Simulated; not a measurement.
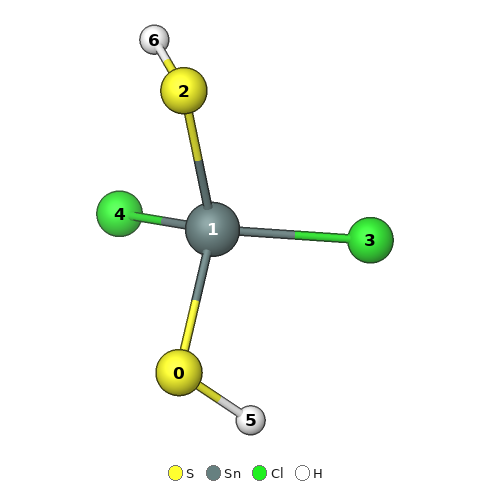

Starting geometry of the run. Atoms are numbered from 0, in the order of the input.

The calculation was set up as follows.

```yaml
crystal:
  periodic: [false, false, false]
  atoms:
    - {symbol: S, position_ang: [-1.477688, 0.996272, 1.446443]}
    - {symbol: Sn, position_ang: [0.014504, 0.018436, -0.114561]}
    - {symbol: S, position_ang: [1.382166, -1.603981, 0.942211]}
    - {symbol: Cl, position_ang: [-1.261451, -0.847600, -1.841214]}
    - {symbol: Cl, position_ang: [1.420075, 1.557482, -1.122038]}
    - {symbol: H, position_ang: [-2.433323, 1.118105, 0.507662]}
    - {symbol: H, position_ang: [2.416917, -1.306715, 0.135797]}
basis:
  gaussian: {orbitals: def2-SVP}
hamiltonian: {xc: {name: revPBE}, dispersion: d4}
md: {timestep: 2 fs, n_steps: 30, ensemble: nvt_langevin, temperature: 1500, initial_velocities: maxwell_boltzmann, friction: 0.01, seed: 457}
```

It was started with:

```sh
dft run in.yaml --threads 4 --pin off --events-out ev --progress --plain --max-ram 10444MiB
```

Result (its end):

```
mean field -52561.37693097 eV, -1931.5949748322 hartree, gradient 7.2e-5 eV, S^2 0.000000; 1 other end points of the search recorded, 0 dependent functions left out
the calculation of the forces begins
reference -52561.37697589 eV, -1931.5949764830 hartree; 45, 45 occupied and 63, 63 virtual orbitals, 1207 factors
md step    30: t =    60.00 fs  T =   969.2 K  F+E_penalty+E_count = -52561.97707074 eV  E_kin = 0.876978 eV  (28 SCF iters, 9 dispersion substeps)
Total energy: -52561.97711566 eV, -1931.6170312128 hartree
Atom 0 at    -1.739912     0.750138     1.848543 Å, force     0.385424     0.096751    -0.499239 eV/Å
Atom 1 at    -0.048219     0.006266    -0.033406 Å, force    -1.065583    -0.321266     0.324925 eV/Å
Atom 2 at     1.782097    -1.508254     0.784312 Å, force    -0.106037     1.560764    -0.700354 eV/Å
Atom 3 at    -1.502015    -0.856222    -1.777597 Å, force     0.397763     0.124673     0.437502 eV/Å
Atom 4 at     1.361774     1.488240    -1.257012 Å, force    -0.079342     0.269667     0.087510 eV/Å
Atom 5 at    -2.730989     1.585859     1.306995 Å, force     0.858583    -0.584472    -0.218630 eV/Å
Atom 6 at     2.523599    -0.427567     0.208907 Å, force    -0.390808    -1.146116     0.568286 eV/Å
Dipole moment:     0.015232     0.174237     0.207468 e Å
```

The calculation finished and met its thresholds.

Run time: a run of the calculation behind this (7 atoms in its input) took 28 s of wall time on 4 threads of Arm Neoverse V2. The host was shared, so the time is rough. The program was a development build.
